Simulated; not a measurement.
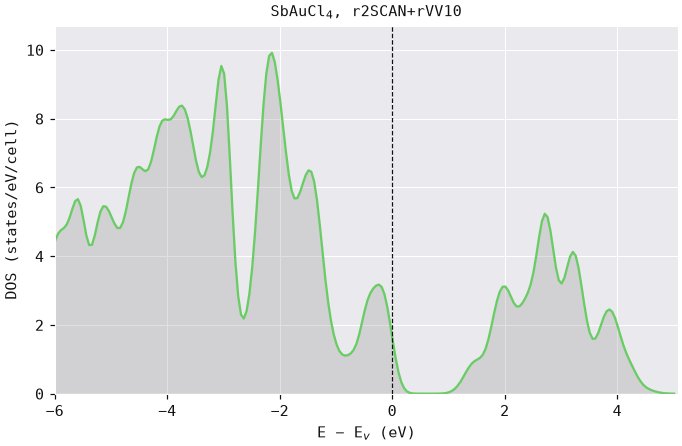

Density of states. Energies are counted from the top of the valence band. The curve is built from the levels of the k mesh with Gaussians 0.3 eV wide, which also blur the band edges.

System: SbAuCl₄, space group P2/m (No. 10), 6 atoms in the cell, CaPbI4-10 type type.

```cif
data_structure
_symmetry_space_group_name_H-M 'P 1'
_symmetry_Int_Tables_number 1
_cell_length_a 6.4753
_cell_length_b 3.9011
_cell_length_c 8.4741
_cell_angle_alpha 90.000
_cell_angle_beta 48.461
_cell_angle_gamma 90.000
_cell_volume 160.23
loop_
_atom_site_label
_atom_site_type_symbol
_atom_site_fract_x
_atom_site_fract_y
_atom_site_fract_z
_atom_site_occupancy
Sb1 Sb 0.00000 0.50000 0.50000 1
Au1 Au 0.00000 0.00000 0.00000 1
Cl1 Cl 0.37314 0.00000 0.26485 1
Cl2 Cl 0.11162 0.50000 0.74988 1
Cl3 Cl 0.88838 0.50000 0.25012 1
Cl4 Cl 0.62686 0.00000 0.73515 1
```

Computed with an electronic-structure code: DFT, r2SCAN+rVV10, plane waves, PAW, no spin polarisation, 6×8×4 k mesh, Fermi-Dirac smearing of 0.03 eV.

Metal or insulator, going by the density of states?

There is a gap; over the k points computed it is 1.17 eV.

Spin-orbit coupling is left out, which matters for Au and Sb.

The r2SCAN+rVV10 single point behind this (6 atoms in its input) took 33 s of wall time on 2 threads of Arm Neoverse V2, with a peak memory of 1.2 GiB. Launch command: `dft run input.yaml --threads 2 --pin off --max-ram 2211MiB --backend cpu --events-out ev --progress --plain --runs-dir out`. The host was shared, so the time is rough. The program was a development build.
